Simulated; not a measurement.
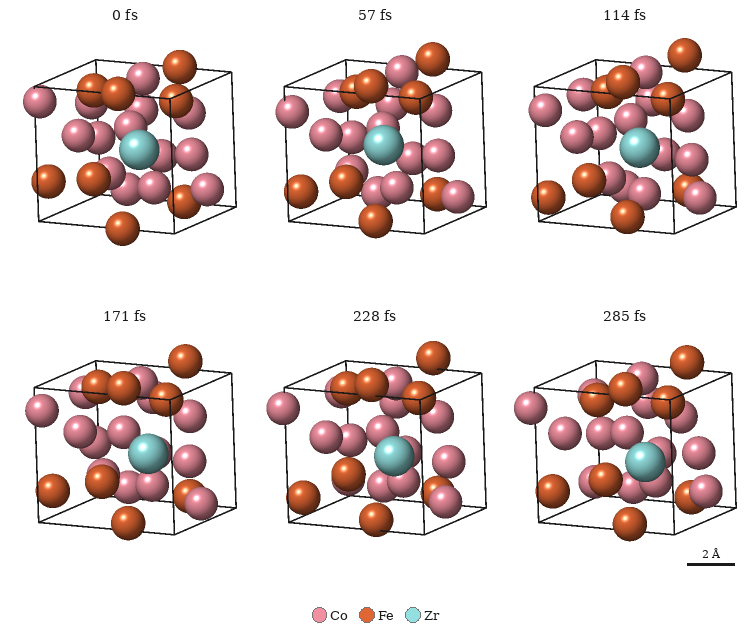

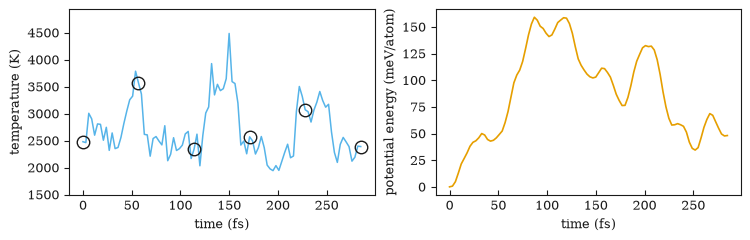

First-principles dynamics of an amorphous cell of composition ZrFe5Co14 (20 atoms in the cell), 285 fs long. Frames and the history of the run. A spheres-only model of the simulation cell, seen from a free direction.

Level of theory: DFT PBE, scalar-relativistic, plane waves, PAW. Settings: plane-wave cutoff 420 eV; k-point mesh 1 × 1 × 1; Fermi-Dirac smearing 0.225 eV; set temperature 2610 K; time step 3 fs.

Input
```yaml
crystal:
  lattice:
    - [6.044988, -0.058759, -0.221645]
    - [-0.058759, 6.48541, -0.024563]
    - [-0.221645, -0.024563, 6.070872]
  atoms:
    - { symbol: Co, position: [0.8245289355, 0.1279053769, 0.1526370044] }
    - { symbol: Co, position: [0.9665458625, 0.6599141448, 0.6655346498] }
    - { symbol: Co, position: [0.8349442568, 0.9228763346, 0.4617838535] }
    - { symbol: Co, position: [0.4104287727, 0.3284929136, 0.2308533046] }
    - { symbol: Co, position: [0.8211979591, 0.4553465217, 0.3727582087] }
    - { symbol: Co, position: [0.6219333799, 0.4815841166, 0.9832260191] }
    - { symbol: Co, position: [0.2918710093, 0.8202412231, 0.5955018422] }
    - { symbol: Co, position: [0.5269848316, 0.7118459882, 0.2778580534] }
    - { symbol: Co, position: [0.6565845202, 0.8826410212, 0.7618694544] }
    - { symbol: Co, position: [0.8580903783, 0.7357890001, 0.0935388185] }
    - { symbol: Co, position: [0.7617610737, 0.2149585955, 0.7258865811] }
    - { symbol: Co, position: [0.0492924626, 0.9844851872, 0.8810816748] }
    - { symbol: Co, position: [0.5000315273, 0.0840823633, 0.4813644176] }
    - { symbol: Co, position: [0.4997446877, 0.5287362226, 0.6417430555] }
    - { symbol: Fe, position: [0.1629451264, 0.9927636811, 0.2647279579] }
    - { symbol: Fe, position: [0.3932684471, 0.1369051848, 0.8939706323] }
    - { symbol: Fe, position: [0.2436819992, 0.6731219399, 0.9529485609] }
    - { symbol: Fe, position: [0.9934663965, 0.3785906065, 0.0044357278] }
    - { symbol: Fe, position: [0.1526295185, 0.6532295201, 0.3152161804] }
    - { symbol: Zr, position: [0.1449080154, 0.3060018654, 0.5662128464] }
  symmetry: { detect: false }
basis:
  ecutwfc: 420
  xc_grid: 1
kpoints:
  mp_grid: { grid: [1, 1, 1], shift: [0.25, 0.25, 0.25] }
hamiltonian:
  xc: pbe
scf:
  occupations: { method: fermi_dirac, width: 0.2249 }
  lower_state_search: "off"
  convergence: { dr2_threshold: 1.0e-05 }
output:
  forces: true
  stress: true
md:
  timestep: 3.0
  n_steps: 95
  ensemble: nvt_langevin
  friction: 0.03
  temperature: 2610.0
  initial_velocities: maxwell_boltzmann
  seed: 88870
```

Launched with:
```bash
dft run input.yaml --threads 2 --pin off --max-ram 5120MiB --backend cpu --events-out ev --progress --plain --runs-dir out
```

Q: What do the frames and curves show?

A: Root-mean-square distances from the starting positions over the second half, with the common drift of all atoms taken out: Co 0.50 Å, Fe 0.49 Å, Zr 0.44 Å. Against the typical shortest distance between atoms in the first frame, about 2.2 Å these are large excursions, but over 285 fs one can't yet tell strong vibration from the start of diffusion. Over the second half the temperature averages 2686 K (spread ±567 K). The potential energy still changes at the end, so equilibrium isn't shown. The potential energy in the second half lies on average 82.3 meV per atom above the first frame. The mean pressure there is 6.3 GPa.

Limits of the set-up: the k-point mesh may be coarse for a cell with partly filled bands; the periodic images lie only 6.0 Å apart, so the values are limited by the cell's size.

The PBE dynamics run behind this (20 atoms in its input) took 7 min of wall time on 2 threads of Arm Neoverse V1, with a peak memory of 0.62 GiB. The host was shared, so the time is rough. The program was a development build.
